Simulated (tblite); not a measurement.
SiH3Se: geometry relaxation

System: SiH3Se, multiplicity 2.
Method: GFN2-xTB geometry optimisation, gas phase (tblite 0.8.0).

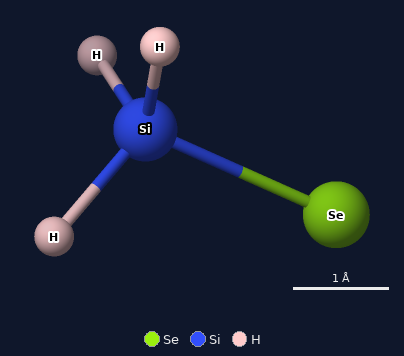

The structure as given in the input (ball-and-stick view, seen at a tilt). Bond lengths as drawn: H–Si 1.48 to 1.53 Å and Se–Si 2.30 Å.

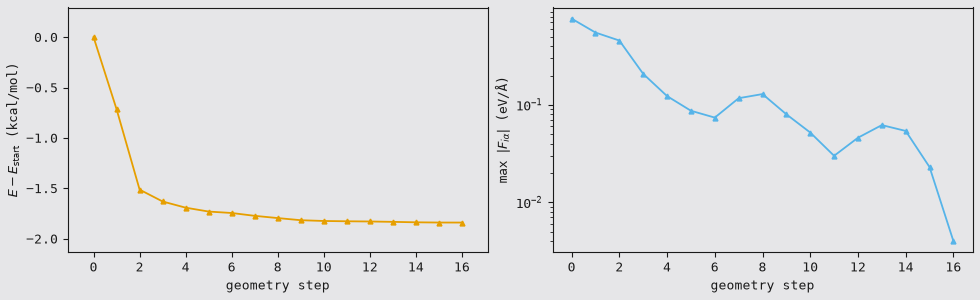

Progress of the relaxation, step by step (steps are counted from 0).

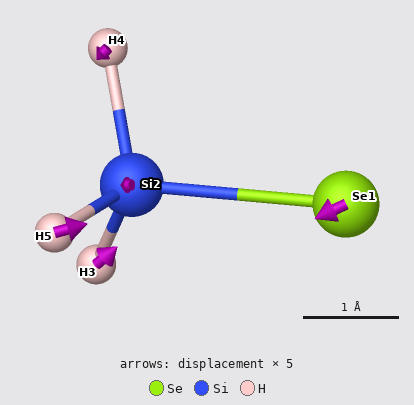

The starting structure with the displacements as pink arrows, magnified 5 times (ball-and-stick view, seen at a tilt). The two geometries are laid on each other by the best rigid fit. After 16 geometry steps the energy has fallen by 1.84 kcal/mol. Largest force component: 0.77 eV/Å at the start, 0.004 eV/Å at the end. Se1 moves most after the best rigid fit: 0.074 Å. By element the largest moves are Se 0.074 Å, H 0.073 Å, Si 0.030 Å. Distances before and after: Si2–H3 1.526 → 1.458 Å, Si2–H5 1.501 → 1.457 Å, Se1–Si2 2.298 → 2.264 Å, Si2–H4 1.482 → 1.457 Å. Among the angles that change: Se1–Si2–H5 111.7° → 107.4°, H3–Si2–H5 107.3° → 111.5°. (Atoms are counted from 1 in the order of the input.)

The input that produced these results follows, with the program's output.

### Input file
```
{"job": {"kind": "relax", "xc": "GFN2-xTB", "basis": "xTB"}, "charge": 0, "multiplicity": 2}
Se     0.408200     0.081300    -1.496800
Si    -1.564200    -0.473200    -0.456600
H     -1.335600    -1.679300     0.449400
H     -2.529900    -0.790200    -1.535100
H     -2.068500     0.645400     0.407700
```

The first line tells a small driver script what to run in tblite; the rest is the geometry in Å.

Run as:
```bash
OMP_NUM_THREADS=1 python <driver script> task.json out
```

### Output
```
step      E/eV     max force
  0    -175.08558    1.015
  1    -175.11661    0.741
  2    -175.15117    0.530
  3    -175.15627    0.275
  4    -175.15893    0.172
  5    -175.16060    0.106
  6    -175.16122    0.102
  7    -175.16244    0.119
  8    -175.16340    0.135
  9    -175.16432    0.102
 10    -175.16465    0.052
 11    -175.16478    0.038
 12    -175.16487    0.046
 13    -175.16503    0.067
 14    -175.16522    0.063
 15    -175.16532    0.030
 16    -175.16533    0.006
```

### Trajectory as extended XYZ (Å, eV, eV/Å), 17 frames, from step=0 to step=16
```
5
Properties=species:S:1:pos:R:3:forces:R:3 step=0 energy=-175.08558
Se    0.4082    0.0813   -1.4968   -0.3850  -0.0840   0.2600
Si   -1.5642   -0.4732   -0.4566   -0.1920  -0.3440   0.5720
H    -1.3356   -1.6793    0.4494   -0.0630   0.7670  -0.6620
H    -2.5299   -0.7902   -1.5351    0.3070   0.0990   0.3180
H    -2.0685    0.6454    0.4077    0.3320  -0.4380  -0.4870
5
Properties=species:S:1:pos:R:3:forces:R:3 step=1 energy=-175.11661
Se    0.4027    0.0801   -1.4930   -0.3680  -0.0820   0.2550
Si   -1.5670   -0.4781   -0.4484   -0.1300  -0.2310   0.3310
H    -1.3365   -1.6684    0.4399   -0.0290   0.5520  -0.4930
H    -2.5256   -0.7888   -1.5306    0.2590   0.0780   0.2820
H    -2.0638    0.6391    0.4007    0.2680  -0.3160  -0.3750
5
Properties=species:S:1:pos:R:3:forces:R:3 step=2 energy=-175.15117
Se    0.3812    0.0753   -1.4782   -0.2460  -0.0560   0.2000
Si   -1.5747   -0.4919   -0.4286    0.0390   0.2660  -0.4570
H    -1.3383   -1.6358    0.4108    0.1230  -0.3280   0.1750
H    -2.5104   -0.7842   -1.5141    0.0390  -0.0050   0.0820
H    -2.0480    0.6204    0.3787    0.0450   0.1230   0.0000
5
Properties=species:S:1:pos:R:3:forces:R:3 step=3 energy=-175.15627
Se    0.3807    0.0752   -1.4775   -0.2080  -0.0420   0.1750
Si   -1.5735   -0.4875   -0.4356    0.0420   0.0690  -0.1550
H    -1.3367   -1.6426    0.4156    0.0700  -0.0720  -0.0140
H    -2.5115   -0.7848   -1.5148    0.0200  -0.0070   0.0530
H    -2.0491    0.6236    0.3808    0.0760   0.0520  -0.0590
5
Properties=species:S:1:pos:R:3:forces:R:3 step=4 energy=-175.15893
Se    0.3748    0.0739   -1.4727   -0.1190  -0.0160   0.1230
Si   -1.5729   -0.4857   -0.4394    0.0370  -0.0120  -0.0050
H    -1.3350   -1.6440    0.4148    0.0500  -0.0080  -0.0590
H    -2.5103   -0.7847   -1.5128   -0.0350  -0.0220  -0.0080
H    -2.0467    0.6243    0.3787    0.0670   0.0580  -0.0530
5
Properties=species:S:1:pos:R:3:forces:R:3 step=5 energy=-175.16060
Se    0.3665    0.0724   -1.4654    0.0030   0.0190   0.0540
Si   -1.5721   -0.4849   -0.4419   -0.0100  -0.0600   0.0870
H    -1.3324   -1.6441    0.4117    0.0390   0.0000  -0.0580
H    -2.5095   -0.7850   -1.5107   -0.0790  -0.0340  -0.0520
H    -2.0427    0.6254    0.3748    0.0470   0.0760  -0.0300
5
Properties=species:S:1:pos:R:3:forces:R:3 step=6 energy=-175.16122
Se    0.3637    0.0722   -1.4620    0.0430   0.0290   0.0300
Si   -1.5721   -0.4854   -0.4416   -0.0480  -0.0530   0.0730
H    -1.3309   -1.6442    0.4098    0.0370  -0.0180  -0.0390
H    -2.5104   -0.7856   -1.5106   -0.0720  -0.0320  -0.0410
H    -2.0405    0.6270    0.3730    0.0400   0.0740  -0.0220
5
Properties=species:S:1:pos:R:3:forces:R:3 step=7 energy=-175.16244
Se    0.3596    0.0725   -1.4548    0.0930   0.0410  -0.0040
Si   -1.5736   -0.4875   -0.4399   -0.1170  -0.0180   0.0090
H    -1.3268   -1.6457    0.4056    0.0310  -0.0560   0.0020
H    -2.5140   -0.7876   -1.5115   -0.0360  -0.0200   0.0090
H    -2.0353    0.6322    0.3691    0.0280   0.0530  -0.0160
5
Properties=species:S:1:pos:R:3:forces:R:3 step=8 energy=-175.16340
Se    0.3582    0.0737   -1.4489    0.0970   0.0390  -0.0140
Si   -1.5769   -0.4896   -0.4383   -0.1290   0.0110  -0.0370
H    -1.3227   -1.6484    0.4024    0.0190  -0.0640   0.0200
H    -2.5181   -0.7899   -1.5125   -0.0070  -0.0100   0.0470
H    -2.0306    0.6381    0.3658    0.0200   0.0240  -0.0170
5
Properties=species:S:1:pos:R:3:forces:R:3 step=9 energy=-175.16432
Se    0.3588    0.0758   -1.4427    0.0650   0.0270  -0.0090
Si   -1.5825   -0.4918   -0.4370   -0.0800   0.0270  -0.0570
H    -1.3180   -1.6527    0.3993   -0.0030  -0.0400   0.0170
H    -2.5232   -0.7927   -1.5130    0.0080  -0.0030   0.0690
H    -2.0252    0.6452    0.3621    0.0090  -0.0110  -0.0190
5
Properties=species:S:1:pos:R:3:forces:R:3 step=10 energy=-175.16465
Se    0.3604    0.0772   -1.4408    0.0320   0.0160   0.0030
Si   -1.5858   -0.4923   -0.4372   -0.0150   0.0170  -0.0380
H    -1.3163   -1.6549    0.3984   -0.0150  -0.0100   0.0000
H    -2.5253   -0.7939   -1.5123   -0.0050  -0.0050   0.0520
H    -2.0232    0.6477    0.3605    0.0030  -0.0180  -0.0170
5
Properties=species:S:1:pos:R:3:forces:R:3 step=11 energy=-175.16478
Se    0.3618    0.0779   -1.4406    0.0140   0.0100   0.0100
Si   -1.5869   -0.4921   -0.4379    0.0260   0.0050  -0.0160
H    -1.3164   -1.6555    0.3983   -0.0190   0.0070  -0.0120
H    -2.5258   -0.7942   -1.5111   -0.0210  -0.0100   0.0300
H    -2.0228    0.6478    0.3599    0.0000  -0.0120  -0.0120
5
Properties=species:S:1:pos:R:3:forces:R:3 step=12 energy=-175.16487
Se    0.3628    0.0784   -1.4404    0.0050   0.0070   0.0130
Si   -1.5870   -0.4919   -0.4386    0.0460  -0.0040   0.0000
H    -1.3169   -1.6556    0.3980   -0.0180   0.0140  -0.0170
H    -2.5265   -0.7945   -1.5097   -0.0320  -0.0120   0.0120
H    -2.0227    0.6475    0.3593   -0.0020  -0.0050  -0.0080
5
Properties=species:S:1:pos:R:3:forces:R:3 step=13 energy=-175.16503
Se    0.3649    0.0798   -1.4393   -0.0050   0.0030   0.0130
Si   -1.5864   -0.4915   -0.4401    0.0620  -0.0140   0.0200
H    -1.3180   -1.6558    0.3970   -0.0150   0.0190  -0.0200
H    -2.5286   -0.7956   -1.5068   -0.0400  -0.0140  -0.0110
H    -2.0221    0.6470    0.3579   -0.0030   0.0050  -0.0020
5
Properties=species:S:1:pos:R:3:forces:R:3 step=14 energy=-175.16522
Se    0.3674    0.0817   -1.4372   -0.0090   0.0000   0.0090
Si   -1.5850   -0.4914   -0.4418    0.0540  -0.0170   0.0270
H    -1.3192   -1.6562    0.3951   -0.0080   0.0170  -0.0160
H    -2.5323   -0.7973   -1.5032   -0.0330  -0.0110  -0.0240
H    -2.0210    0.6471    0.3557   -0.0030   0.0110   0.0030
5
Properties=species:S:1:pos:R:3:forces:R:3 step=15 energy=-175.16532
Se    0.3688    0.0830   -1.4350   -0.0060  -0.0010   0.0030
Si   -1.5835   -0.4915   -0.4427    0.0230  -0.0100   0.0160
H    -1.3199   -1.6565    0.3934   -0.0020   0.0070  -0.0060
H    -2.5355   -0.7989   -1.5010   -0.0140  -0.0040  -0.0160
H    -2.0200    0.6477    0.3539   -0.0010   0.0070   0.0030
5
Properties=species:S:1:pos:R:3:forces:R:3 step=16 energy=-175.16533
Se    0.3687    0.0832   -1.4344   -0.0010   0.0000   0.0000
Si   -1.5831   -0.4917   -0.4426    0.0040  -0.0020   0.0040
H    -1.3198   -1.6565    0.3930    0.0000   0.0010  -0.0010
H    -2.5363   -0.7992   -1.5010   -0.0020  -0.0010  -0.0040
H    -2.0196    0.6481    0.3536    0.0000   0.0020   0.0010
```

### Key numbers

- outcome: converged
- total energy: −175.1653 eV
- hardware: 1 CPU thread, shared host
- peak memory: 0.45 GiB

Timing: the GFN2-xTB geometry optimisation behind this (5 atoms in its input) took 0.04 s of wall time on one thread of Arm Neoverse V2. The machine was shared with other jobs, which can slow a run.
